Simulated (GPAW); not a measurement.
**AlH₂S₂: calculation of the molecule and its ions**

The run: calculation of the molecule and its ions of AlH₂S₂, multiplicity 2. Method and program: RPBE/plane waves, UKS, scalar-relativistic datasets (GPAW 26.7.0).

The geometry comes from this level: GFN2-xTB.

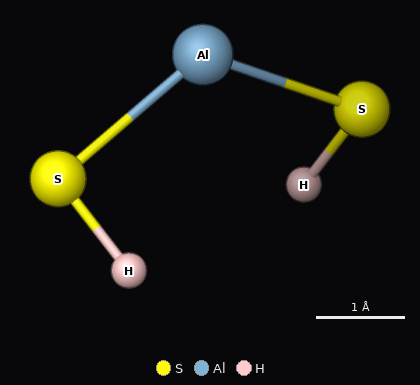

Fig. 1: The input geometry (ball-and-stick view, seen at a tilt). Sticks mark near contacts.

The input (molecule_ipea.py)
```python
from ase.io import read
from gpaw import GPAW, PW

# Atomic positions
molecule = read("molecule.sdf")
molecule.set_cell([13.0, 13.0, 13.0])
molecule.center()

energies = {}
for name, charge, unpaired in [("neutral", 0, 1), ("oxidised", 1, 0)]:
    molecule.set_initial_magnetic_moments([unpaired / len(molecule)] * len(molecule))
    dft = GPAW(mode=PW(400),
               xc="RPBE",
               charge=charge,
               occupations={"name": "fermi-dirac", "width": 0.0, "fixmagmom": unpaired > 0},
               maxiter=100,
               symmetry="off",
               legacy_gpaw=True,
               txt=f'{name}.txt')
    molecule.calc = dft
    energies[name] = molecule.get_potential_energy()
    print(f'{name:10} {energies[name]:12.5f} eV')

ip = energies["oxidised"] - energies["neutral"]
print(f"Vertical IP = {ip:.3f} eV")
```

File molecule.sdf
```

     RDKit          3D

  5  4  0  0  0  0  0  0  0  0999 V2000
   -1.9175   -0.2610   -0.3347 S   0  0  0  0  0  0  0  0  0  0  0  0
   -0.3264    1.2089    0.1901 Al  0  0  0  0  0  2  0  0  0  0  0  0
    1.8129    0.6202    0.4061 S   0  0  0  0  0  0  0  0  0  0  0  0
   -1.3194   -1.2687    0.2935 H   0  0  0  0  0  0  0  0  0  0  0  0
    1.7505   -0.2994   -0.5550 H   0  0  0  0  0  0  0  0  0  0  0  0
  2  1  1  0
  3  2  1  0
  4  1  1  0
  5  3  1  0
M  RAD  1   2   2
M  END
$$$$
```

Run on 1 thread of AMD EPYC (Zen 3), 189 GiB of memory available, shared host.

Launched with:
```bash
python molecule_ipea.py
```

The program's output
```
neutral       -17.93021 eV
oxidised      -10.09318 eV
Vertical IP = 7.837 eV
```

Results in brief

```json
{"quantity": "outcome", "value": "converged"}
{"quantity": "ionisation energy", "value": "7.84 eV"}
{"quantity": "wall time", "value": "2 min"}
{"quantity": "peak memory", "value": "0.72 GiB"}
```
